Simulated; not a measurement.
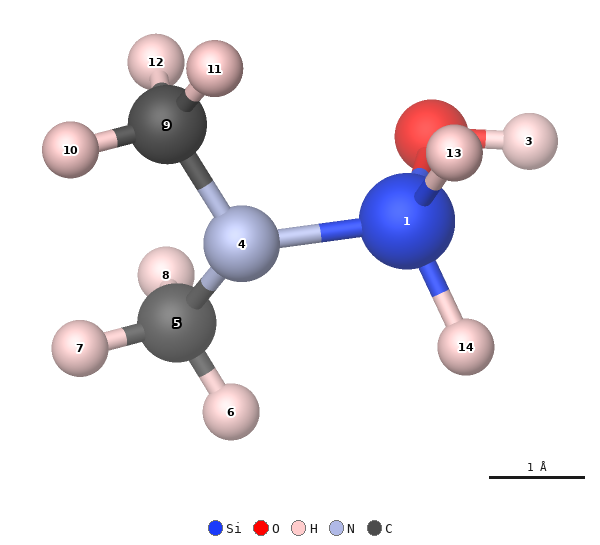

Fig. 1: The starting structure (ball-and-stick view, seen at a tilt; atoms are numbered from 1 in the order of the input).

Run report: C2H9NOSi, molecular dynamics (part 1 of 3)

C2H9NOSi, computed with RKS PBE/STO-3G.

It belongs to a series of runs on one base structure; here: dynamics from the start. Figures and captions count atoms from 1; the log counts them from 0 in places.

Input
```yaml
crystal:
  periodic: [false, false, false]
  atoms:
    - { symbol: Si, position_ang: [-0.025666, -0.010798, -0.124268] }
    - { symbol: O, position_ang: [0.284346, -0.088799, 1.584925] }
    - { symbol: H, position_ang: [-0.667771, -0.232558, 1.966395] }
    - { symbol: "N", position_ang: [1.515117, 0.010196, -1.007581] }
    - { symbol: C, position_ang: [2.350108, -1.228754, -0.858476] }
    - { symbol: H, position_ang: [1.720849, -2.121635, -1.055344] }
    - { symbol: H, position_ang: [3.17364, -1.21165, -1.606019] }
    - { symbol: H, position_ang: [2.818806, -1.350099, 0.150497] }
    - { symbol: C, position_ang: [2.359638, 1.231687, -0.78602] }
    - { symbol: H, position_ang: [3.183553, 1.251804, -1.532912] }
    - { symbol: H, position_ang: [1.737342, 2.139294, -0.930478] }
    - { symbol: H, position_ang: [2.828842, 1.290375, 0.228411] }
    - { symbol: H, position_ang: [-0.740197, 1.213672, -0.496214] }
    - { symbol: H, position_ang: [-0.784606, -1.174233, -0.590918] }
basis:
  gaussian: { orbitals: STO-3G }
hamiltonian:
  xc: pbe
md:
  timestep: 0.5
  n_steps: 250
  ensemble: nvt_langevin
  temperature: 100.0
  initial_velocities: maxwell_boltzmann
  seed: 191351
  friction: 0.02
```

Machine: 1 thread of Arm Neoverse V2, 24 GiB of memory available, shared host.

Run as:
```bash
dft run input.yaml --threads 1 --pin off --max-ram 2048MiB --backend cpu --events-out ev --progress --plain --runs-dir out
```

Log
```
Engine: dft, aarch64-unknown-linux-gnu
Functional definition: PBE
  parameter kappa = 0.804
  parameter beta = 0.06672455060314922
  exchange = pbe_x(kappa = kappa, mu = beta*pi^2/3)
  correlation = pbe_c(beta = beta)
553 factors; integrals over basis functions are off by at most 1.2e-5 eV
mean field evaluation 1: about -13456.3522 eV, gradient 2.9e1 eV
mean field evaluation 2: about -13453.0541 eV, gradient 4.5e1 eV
mean field evaluation 4: about -13458.9823 eV, gradient 2.2e0 eV
mean field evaluation 8: about -13458.8593 eV, gradient 3.4e-2 eV
mean field -13458.85931346 eV, -494.6039570272 hartree, gradient 5.9e-5 eV, S^2 0.000000; 0 other end points of the search recorded, 0 dependent functions left out
the calculation of the forces begins
reference -13458.85933953 eV, -494.6039579854 hartree; 25, 25 occupied and 13, 13 virtual orbitals, 553 factors
md step     0: t =     0.00 fs  T =    92.9 K  F+E_penalty+E_count = -13458.85931346 eV  E_kin = 0.168038 eV  (22 SCF iters)
these checks for a lower state are left out or cut short: starts, cluster_reference, orbital_swaps, neighbouring_geometries, increment
553 factors; integrals over basis functions are off by at most 1.2e-5 eV
mean field evaluation 16: about -13458.8533 eV, gradient 3.7e-1 eV
mean field -13458.85393853 eV, -494.6037595021 hartree, gradient 1.7e-5 eV, S^2 0.000000; 0 other end points of the search recorded, 0 dependent functions left out
the calculation of the forces begins
reference -13458.85396459 eV, -494.6037604600 hartree; 25, 25 occupied and 13, 13 virtual orbitals, 553 factors
md step     1: t =     0.50 fs  T =   106.0 K  F+E_penalty+E_count = -13458.85393853 eV  E_kin = 0.191815 eV  (20 SCF iters)
[... from here on the SCF iterations and repeated set-up lines of each step are left out, up to the last step ...]
md step     2: t =     1.00 fs  T =   101.4 K  F+E_penalty+E_count = -13458.83863378 eV  E_kin = 0.183420 eV  (20 SCF iters)
md step     3: t =     1.50 fs  T =    88.0 K  F+E_penalty+E_count = -13458.81858228 eV  E_kin = 0.159323 eV  (21 SCF iters)
md step     4: t =     2.00 fs  T =    82.4 K  F+E_penalty+E_count = -13458.79927537 eV  E_kin = 0.149072 eV  (21 SCF iters)
md step     5: t =     2.50 fs  T =    71.2 K  F+E_penalty+E_count = -13458.78573980 eV  E_kin = 0.128802 eV  (21 SCF iters)
md step     6: t =     3.00 fs  T =    72.8 K  F+E_penalty+E_count = -13458.78086088 eV  E_kin = 0.131663 eV  (21 SCF iters)
md step     7: t =     3.50 fs  T =    72.6 K  F+E_penalty+E_count = -13458.78344279 eV  E_kin = 0.131379 eV  (21 SCF iters)
md step     8: t =     4.00 fs  T =    81.4 K  F+E_penalty+E_count = -13458.78931740 eV  E_kin = 0.147374 eV  (21 SCF iters)
md step     9: t =     4.50 fs  T =    91.7 K  F+E_penalty+E_count = -13458.79257307 eV  E_kin = 0.165933 eV  (21 SCF iters)
md step    10: t =     5.00 fs  T =    90.1 K  F+E_penalty+E_count = -13458.78922309 eV  E_kin = 0.162962 eV  (21 SCF iters)
md step    11: t =     5.50 fs  T =    85.4 K  F+E_penalty+E_count = -13458.77923607 eV  E_kin = 0.154631 eV  (21 SCF iters)
md step    12: t =     6.00 fs  T =    89.3 K  F+E_penalty+E_count = -13458.76494306 eV  E_kin = 0.161642 eV  (21 SCF iters)
md step    13: t =     6.50 fs  T =    81.0 K  F+E_penalty+E_count = -13458.75118903 eV  E_kin = 0.146556 eV  (21 SCF iters)
md step    14: t =     7.00 fs  T =    79.8 K  F+E_penalty+E_count = -13458.74390189 eV  E_kin = 0.144472 eV  (21 SCF iters)
md step    15: t =     7.50 fs  T =    76.7 K  F+E_penalty+E_count = -13458.74430516 eV  E_kin = 0.138863 eV  (21 SCF iters)
md step    16: t =     8.00 fs  T =    80.4 K  F+E_penalty+E_count = -13458.75388869 eV  E_kin = 0.145412 eV  (20 SCF iters)
md step    17: t =     8.50 fs  T =    83.6 K  F+E_penalty+E_count = -13458.76912929 eV  E_kin = 0.151290 eV  (21 SCF iters)
md step    18: t =     9.00 fs  T =    87.2 K  F+E_penalty+E_count = -13458.78411304 eV  E_kin = 0.157885 eV  (21 SCF iters)
md step    19: t =     9.50 fs  T =    94.0 K  F+E_penalty+E_count = -13458.79491582 eV  E_kin = 0.170063 eV  (21 SCF iters)
md step    20: t =    10.00 fs  T =   103.9 K  F+E_penalty+E_count = -13458.79873168 eV  E_kin = 0.188029 eV  (21 SCF iters)
md step    21: t =    10.50 fs  T =   105.5 K  F+E_penalty+E_count = -13458.79446221 eV  E_kin = 0.191007 eV  (24 SCF iters)
md step    22: t =    11.00 fs  T =    98.8 K  F+E_penalty+E_count = -13458.78351820 eV  E_kin = 0.178815 eV  (21 SCF iters)
md step    23: t =    11.50 fs  T =    86.8 K  F+E_penalty+E_count = -13458.77029590 eV  E_kin = 0.156994 eV  (21 SCF iters)
md step    24: t =    12.00 fs  T =    83.5 K  F+E_penalty+E_count = -13458.76030157 eV  E_kin = 0.151066 eV  (20 SCF iters)
md step    25: t =    12.50 fs  T =    89.1 K  F+E_penalty+E_count = -13458.75566162 eV  E_kin = 0.161323 eV  (20 SCF iters)
md step    26: t =    13.00 fs  T =    88.8 K  F+E_penalty+E_count = -13458.75695392 eV  E_kin = 0.160690 eV  (20 SCF iters)
md step    27: t =    13.50 fs  T =    95.0 K  F+E_penalty+E_count = -13458.76080006 eV  E_kin = 0.171892 eV  (20 SCF iters)
md step    28: t =    14.00 fs  T =    97.1 K  F+E_penalty+E_count = -13458.76249189 eV  E_kin = 0.175679 eV  (21 SCF iters)
md step    29: t =    14.50 fs  T =    94.1 K  F+E_penalty+E_count = -13458.75905092 eV  E_kin = 0.170348 eV  (20 SCF iters)
md step    30: t =    15.00 fs  T =    91.4 K  F+E_penalty+E_count = -13458.75039560 eV  E_kin = 0.165426 eV  (20 SCF iters)
md step    31: t =    15.50 fs  T =    86.0 K  F+E_penalty+E_count = -13458.73712866 eV  E_kin = 0.155661 eV  (20 SCF iters)
md step    32: t =    16.00 fs  T =    75.2 K  F+E_penalty+E_count = -13458.72242057 eV  E_kin = 0.136117 eV  (20 SCF iters)
md step    33: t =    16.50 fs  T =    68.4 K  F+E_penalty+E_count = -13458.71079586 eV  E_kin = 0.123690 eV  (20 SCF iters)
md step    34: t =    17.00 fs  T =    65.0 K  F+E_penalty+E_count = -13458.70601688 eV  E_kin = 0.117614 eV  (21 SCF iters)
md step    35: t =    17.50 fs  T =    65.8 K  F+E_penalty+E_count = -13458.70964848 eV  E_kin = 0.119009 eV  (21 SCF iters)
md step    36: t =    18.00 fs  T =    67.4 K  F+E_penalty+E_count = -13458.72100681 eV  E_kin = 0.121891 eV  (21 SCF iters)
md step    37: t =    18.50 fs  T =    72.3 K  F+E_penalty+E_count = -13458.73517660 eV  E_kin = 0.130794 eV  (21 SCF iters)
md step    38: t =    19.00 fs  T =    85.1 K  F+E_penalty+E_count = -13458.74825830 eV  E_kin = 0.153930 eV  (21 SCF iters)
md step    39: t =    19.50 fs  T =    84.9 K  F+E_penalty+E_count = -13458.75720660 eV  E_kin = 0.153716 eV  (20 SCF iters)
md step    40: t =    20.00 fs  T =    82.4 K  F+E_penalty+E_count = -13458.76069146 eV  E_kin = 0.149073 eV  (20 SCF iters)
md step    41: t =    20.50 fs  T =    85.2 K  F+E_penalty+E_count = -13458.75929632 eV  E_kin = 0.154163 eV  (21 SCF iters)
md step    42: t =    21.00 fs  T =    87.8 K  F+E_penalty+E_count = -13458.75330523 eV  E_kin = 0.158927 eV  (21 SCF iters)
md step    43: t =    21.50 fs  T =    80.8 K  F+E_penalty+E_count = -13458.74502909 eV  E_kin = 0.146286 eV  (21 SCF iters)
md step    44: t =    22.00 fs  T =    73.0 K  F+E_penalty+E_count = -13458.73769946 eV  E_kin = 0.132049 eV  (21 SCF iters)
md step    45: t =    22.50 fs  T =    76.7 K  F+E_penalty+E_count = -13458.73149413 eV  E_kin = 0.138727 eV  (24 SCF iters)
md step    46: t =    23.00 fs  T =    79.5 K  F+E_penalty+E_count = -13458.72620452 eV  E_kin = 0.143953 eV  (21 SCF iters)
md step    47: t =    23.50 fs  T =    83.0 K  F+E_penalty+E_count = -13458.72357336 eV  E_kin = 0.150212 eV  (21 SCF iters)
md step    48: t =    24.00 fs  T =    85.0 K  F+E_penalty+E_count = -13458.72257846 eV  E_kin = 0.153874 eV  (21 SCF iters)
md step    49: t =    24.50 fs  T =    77.3 K  F+E_penalty+E_count = -13458.72171003 eV  E_kin = 0.139854 eV  (21 SCF iters)
md step    50: t =    25.00 fs  T =    77.4 K  F+E_penalty+E_count = -13458.72073271 eV  E_kin = 0.140022 eV  (21 SCF iters)
md step    51: t =    25.50 fs  T =    80.3 K  F+E_penalty+E_count = -13458.71968302 eV  E_kin = 0.145343 eV  (21 SCF iters)
md step    52: t =    26.00 fs  T =    79.3 K  F+E_penalty+E_count = -13458.71944006 eV  E_kin = 0.143556 eV  (20 SCF iters)
md step    53: t =    26.50 fs  T =    82.0 K  F+E_penalty+E_count = -13458.71984584 eV  E_kin = 0.148464 eV  (20 SCF iters)
md step    54: t =    27.00 fs  T =    81.9 K  F+E_penalty+E_count = -13458.72063597 eV  E_kin = 0.148237 eV  (20 SCF iters)
md step    55: t =    27.50 fs  T =    80.3 K  F+E_penalty+E_count = -13458.72222256 eV  E_kin = 0.145353 eV  (20 SCF iters)
md step    56: t =    28.00 fs  T =    80.8 K  F+E_penalty+E_count = -13458.72603976 eV  E_kin = 0.146291 eV  (21 SCF iters)
md step    57: t =    28.50 fs  T =    80.3 K  F+E_penalty+E_count = -13458.73050026 eV  E_kin = 0.145396 eV  (21 SCF iters)
md step    58: t =    29.00 fs  T =    86.5 K  F+E_penalty+E_count = -13458.73415892 eV  E_kin = 0.156563 eV  (21 SCF iters)
md step    59: t =    29.50 fs  T =    92.2 K  F+E_penalty+E_count = -13458.73705255 eV  E_kin = 0.166858 eV  (20 SCF iters)
md step    60: t =    30.00 fs  T =    88.4 K  F+E_penalty+E_count = -13458.73877906 eV  E_kin = 0.159942 eV  (20 SCF iters)
md step    61: t =    30.50 fs  T =    91.4 K  F+E_penalty+E_count = -13458.74025522 eV  E_kin = 0.165342 eV  (20 SCF iters)
md step    62: t =    31.00 fs  T =    84.2 K  F+E_penalty+E_count = -13458.74050529 eV  E_kin = 0.152393 eV  (20 SCF iters)
md step    63: t =    31.50 fs  T =    75.1 K  F+E_penalty+E_count = -13458.73961048 eV  E_kin = 0.135878 eV  (21 SCF iters)
md step    64: t =    32.00 fs  T =    74.1 K  F+E_penalty+E_count = -13458.73929525 eV  E_kin = 0.134105 eV  (21 SCF iters)
md step    65: t =    32.50 fs  T =    74.2 K  F+E_penalty+E_count = -13458.73898815 eV  E_kin = 0.134359 eV  (21 SCF iters)
md step    66: t =    33.00 fs  T =    72.1 K  F+E_penalty+E_count = -13458.73795909 eV  E_kin = 0.130525 eV  (21 SCF iters)
md step    67: t =    33.50 fs  T =    76.5 K  F+E_penalty+E_count = -13458.73739331 eV  E_kin = 0.138368 eV  (21 SCF iters)
md step    68: t =    34.00 fs  T =    82.0 K  F+E_penalty+E_count = -13458.73777378 eV  E_kin = 0.148372 eV  (21 SCF iters)
md step    69: t =    34.50 fs  T =    85.5 K  F+E_penalty+E_count = -13458.73828930 eV  E_kin = 0.154783 eV  (24 SCF iters)
md step    70: t =    35.00 fs  T =    87.4 K  F+E_penalty+E_count = -13458.73823776 eV  E_kin = 0.158108 eV  (20 SCF iters)
md step    71: t =    35.50 fs  T =    95.0 K  F+E_penalty+E_count = -13458.73798239 eV  E_kin = 0.171869 eV  (21 SCF iters)
md step    72: t =    36.00 fs  T =    97.6 K  F+E_penalty+E_count = -13458.73828483 eV  E_kin = 0.176668 eV  (21 SCF iters)
md step    73: t =    36.50 fs  T =   107.1 K  F+E_penalty+E_count = -13458.73956336 eV  E_kin = 0.193882 eV  (21 SCF iters)
md step    74: t =    37.00 fs  T =   115.2 K  F+E_penalty+E_count = -13458.74142400 eV  E_kin = 0.208387 eV  (21 SCF iters)
md step    75: t =    37.50 fs  T =   115.9 K  F+E_penalty+E_count = -13458.74308768 eV  E_kin = 0.209776 eV  (20 SCF iters)
md step    76: t =    38.00 fs  T =   108.9 K  F+E_penalty+E_count = -13458.74381568 eV  E_kin = 0.197008 eV  (21 SCF iters)
md step    77: t =    38.50 fs  T =   105.6 K  F+E_penalty+E_count = -13458.74340683 eV  E_kin = 0.191088 eV  (21 SCF iters)
md step    78: t =    39.00 fs  T =   116.2 K  F+E_penalty+E_count = -13458.74194500 eV  E_kin = 0.210262 eV  (21 SCF iters)
md step    79: t =    39.50 fs  T =   123.6 K  F+E_penalty+E_count = -13458.73975889 eV  E_kin = 0.223718 eV  (21 SCF iters)
md step    80: t =    40.00 fs  T =   125.1 K  F+E_penalty+E_count = -13458.73803377 eV  E_kin = 0.226357 eV  (20 SCF iters)
md step    81: t =    40.50 fs  T =   124.4 K  F+E_penalty+E_count = -13458.73814251 eV  E_kin = 0.225035 eV  (20 SCF iters)
md step    82: t =    41.00 fs  T =   128.3 K  F+E_penalty+E_count = -13458.74112483 eV  E_kin = 0.232110 eV  (20 SCF iters)
md step    83: t =    41.50 fs  T =   125.7 K  F+E_penalty+E_count = -13458.74461440 eV  E_kin = 0.227421 eV  (26 SCF iters)
md step    84: t =    42.00 fs  T =   132.3 K  F+E_penalty+E_count = -13458.74679439 eV  E_kin = 0.239385 eV  (26 SCF iters)
md step    85: t =    42.50 fs  T =   133.3 K  F+E_penalty+E_count = -13458.74766282 eV  E_kin = 0.241146 eV  (26 SCF iters)
md step    86: t =    43.00 fs  T =   133.1 K  F+E_penalty+E_count = -13458.74610969 eV  E_kin = 0.240870 eV  (26 SCF iters)
md step    87: t =    43.50 fs  T =   137.7 K  F+E_penalty+E_count = -13458.74290300 eV  E_kin = 0.249186 eV  (27 SCF iters)
md step    88: t =    44.00 fs  T =   143.5 K  F+E_penalty+E_count = -13458.73949623 eV  E_kin = 0.259635 eV  (20 SCF iters)
md step    89: t =    44.50 fs  T =   138.1 K  F+E_penalty+E_count = -13458.73571537 eV  E_kin = 0.249984 eV  (20 SCF iters)
md step    90: t =    45.00 fs  T =   134.3 K  F+E_penalty+E_count = -13458.73243049 eV  E_kin = 0.243073 eV  (20 SCF iters)
md step    91: t =    45.50 fs  T =   130.4 K  F+E_penalty+E_count = -13458.72996132 eV  E_kin = 0.236027 eV  (23 SCF iters)
md step    92: t =    46.00 fs  T =   123.2 K  F+E_penalty+E_count = -13458.72763256 eV  E_kin = 0.222994 eV  (21 SCF iters)
md step    93: t =    46.50 fs  T =   125.9 K  F+E_penalty+E_count = -13458.72708075 eV  E_kin = 0.227794 eV  (21 SCF iters)
md step    94: t =    47.00 fs  T =   128.4 K  F+E_penalty+E_count = -13458.72807690 eV  E_kin = 0.232418 eV  (21 SCF iters)
md step    95: t =    47.50 fs  T =   124.5 K  F+E_penalty+E_count = -13458.72660654 eV  E_kin = 0.225306 eV  (21 SCF iters)
md step    96: t =    48.00 fs  T =   122.6 K  F+E_penalty+E_count = -13458.72187372 eV  E_kin = 0.221949 eV  (21 SCF iters)
md step    97: t =    48.50 fs  T =   106.1 K  F+E_penalty+E_count = -13458.71468941 eV  E_kin = 0.192087 eV  (21 SCF iters)
md step    98: t =    49.00 fs  T =   100.2 K  F+E_penalty+E_count = -13458.70649266 eV  E_kin = 0.181407 eV  (20 SCF iters)
md step    99: t =    49.50 fs  T =    97.4 K  F+E_penalty+E_count = -13458.69883786 eV  E_kin = 0.176286 eV  (21 SCF iters)
md step   100: t =    50.00 fs  T =    96.5 K  F+E_penalty+E_count = -13458.69393187 eV  E_kin = 0.174631 eV  (20 SCF iters)
md step   101: t =    50.50 fs  T =   102.0 K  F+E_penalty+E_count = -13458.69485287 eV  E_kin = 0.184669 eV  (21 SCF iters)
md step   102: t =    51.00 fs  T =   106.6 K  F+E_penalty+E_count = -13458.69964626 eV  E_kin = 0.192818 eV  (21 SCF iters)
md step   103: t =    51.50 fs  T =   107.1 K  F+E_penalty+E_count = -13458.70526244 eV  E_kin = 0.193879 eV  (21 SCF iters)
md step   104: t =    52.00 fs  T =   113.1 K  F+E_penalty+E_count = -13458.71032282 eV  E_kin = 0.204661 eV  (28 SCF iters)
md step   105: t =    52.50 fs  T =   116.2 K  F+E_penalty+E_count = -13458.71276576 eV  E_kin = 0.210200 eV  (28 SCF iters)
md step   106: t =    53.00 fs  T =   110.2 K  F+E_penalty+E_count = -13458.71275313 eV  E_kin = 0.199450 eV  (28 SCF iters)
md step   107: t =    53.50 fs  T =   107.7 K  F+E_penalty+E_count = -13458.71020207 eV  E_kin = 0.194974 eV  (28 SCF iters)
md step   108: t =    54.00 fs  T =   101.8 K  F+E_penalty+E_count = -13458.70694303 eV  E_kin = 0.184150 eV  (21 SCF iters)
md step   109: t =    54.50 fs  T =   106.3 K  F+E_penalty+E_count = -13458.70512546 eV  E_kin = 0.192395 eV  (21 SCF iters)
md step   110: t =    55.00 fs  T =   108.4 K  F+E_penalty+E_count = -13458.70367119 eV  E_kin = 0.196222 eV  (20 SCF iters)
md step   111: t =    55.50 fs  T =   102.7 K  F+E_penalty+E_count = -13458.70136178 eV  E_kin = 0.185872 eV  (21 SCF iters)
md step   112: t =    56.00 fs  T =   101.8 K  F+E_penalty+E_count = -13458.69895169 eV  E_kin = 0.184212 eV  (23 SCF iters)
md step   113: t =    56.50 fs  T =    99.4 K  F+E_penalty+E_count = -13458.69775394 eV  E_kin = 0.179953 eV  (21 SCF iters)
md step   114: t =    57.00 fs  T =    98.8 K  F+E_penalty+E_count = -13458.69714121 eV  E_kin = 0.178792 eV  (21 SCF iters)
md step   115: t =    57.50 fs  T =    94.4 K  F+E_penalty+E_count = -13458.69537265 eV  E_kin = 0.170839 eV  (21 SCF iters)
md step   116: t =    58.00 fs  T =    96.2 K  F+E_penalty+E_count = -13458.69072886 eV  E_kin = 0.174108 eV  (21 SCF iters)
md step   117: t =    58.50 fs  T =    99.6 K  F+E_penalty+E_count = -13458.68439450 eV  E_kin = 0.180302 eV  (21 SCF iters)
md step   118: t =    59.00 fs  T =    98.9 K  F+E_penalty+E_count = -13458.67830468 eV  E_kin = 0.178975 eV  (21 SCF iters)
md step   119: t =    59.50 fs  T =    95.6 K  F+E_penalty+E_count = -13458.67433620 eV  E_kin = 0.173006 eV  (21 SCF iters)
md step   120: t =    60.00 fs  T =    96.4 K  F+E_penalty+E_count = -13458.67175053 eV  E_kin = 0.174364 eV  (20 SCF iters)
md step   121: t =    60.50 fs  T =   102.3 K  F+E_penalty+E_count = -13458.66886798 eV  E_kin = 0.185125 eV  (20 SCF iters)
md step   122: t =    61.00 fs  T =    97.9 K  F+E_penalty+E_count = -13458.66580549 eV  E_kin = 0.177248 eV  (20 SCF iters)
md step   123: t =    61.50 fs  T =    99.8 K  F+E_penalty+E_count = -13458.66402241 eV  E_kin = 0.180537 eV  (20 SCF iters)
md step   124: t =    62.00 fs  T =   100.0 K  F+E_penalty+E_count = -13458.66275165 eV  E_kin = 0.180912 eV  (21 SCF iters)
md step   125: t =    62.50 fs  T =   100.4 K  F+E_penalty+E_count = -13458.66022297 eV  E_kin = 0.181666 eV  (28 SCF iters)
md step   126: t =    63.00 fs  T =    99.4 K  F+E_penalty+E_count = -13458.65808694 eV  E_kin = 0.179849 eV  (28 SCF iters)
md step   127: t =    63.50 fs  T =   102.6 K  F+E_penalty+E_count = -13458.65822171 eV  E_kin = 0.185653 eV  (27 SCF iters)
md step   128: t =    64.00 fs  T =   104.6 K  F+E_penalty+E_count = -13458.66063191 eV  E_kin = 0.189267 eV  (27 SCF iters)
md step   129: t =    64.50 fs  T =   109.2 K  F+E_penalty+E_count = -13458.66352204 eV  E_kin = 0.197609 eV  (27 SCF iters)
md step   130: t =    65.00 fs  T =   109.0 K  F+E_penalty+E_count = -13458.66897573 eV  E_kin = 0.197177 eV  (27 SCF iters)
md step   131: t =    65.50 fs  T =   113.9 K  F+E_penalty+E_count = -13458.67650321 eV  E_kin = 0.206108 eV  (27 SCF iters)
```
